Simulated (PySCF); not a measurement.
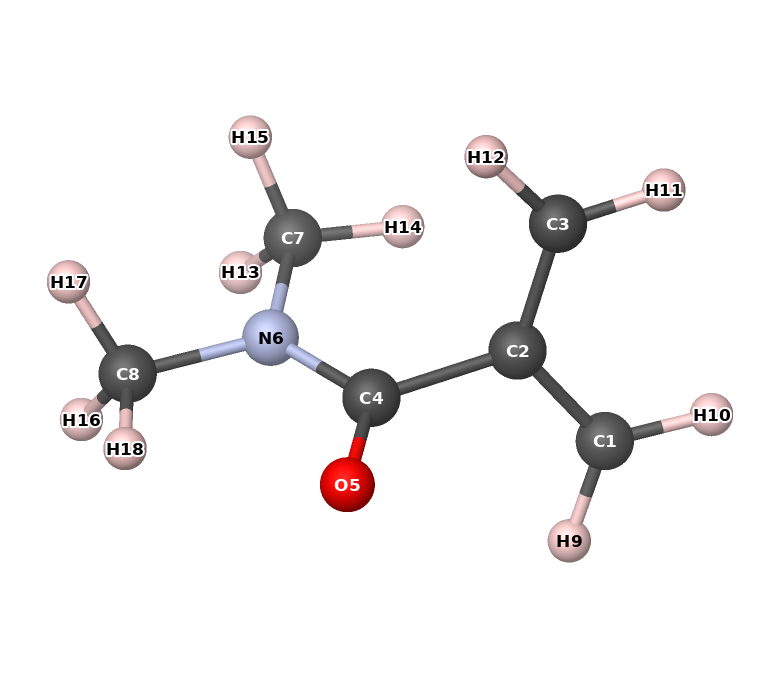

Charge 0, doublet. The geometry was computed by an optimisation with GFN2-xTB. No frequency run is at hand to confirm it as a minimum. Computed with UKS B3LYP, pcH-1 on C H N O, non-relativistic (PySCF 2.14.0). Fermi-contact and spin-dipolar terms alone, no spin-orbit part.

> Which nucleus has the largest dipolar (anisotropic) hyperfine coupling?

13C at C3: principal values −52.8, −51.1, 103.9 MHz.

List the isotropic and dipolar parts for the nuclei with the largest dipolar parts, one of each equivalent set.

| atom | isotope | a_iso (MHz) | dipolar part (MHz) |
| --- | --- | --- | --- |
| C3 | 13C | 56.4 | −52.8, −51.1, 103.9 |
| C1 | 13C | 56.1 | −52.7, −51.0, 103.7 |
| C2 | 13C | −49.8 | −30.7, 12.4, 18.4 |
| H12 | 1H | −42.7 | −25.7, −0.4, 26.2 |
| H9 | 1H | −42.8 | −25.6, −0.5, 26.2 |
| H10 | 1H | −40.6 | −22.0, −1.9, 23.9 |
| H11 | 1H | −40.8 | −22.1, −1.8, 23.8 |
| H14 | 1H | 0.8 | −3.7, −0.6, 4.3 |

The PySCF run behind this (18 atoms in its input) needed 46 s of wall time on one thread of AMD EPYC 9R45, with a peak memory of 0.96 GiB. The host was shared, so the time is rough.
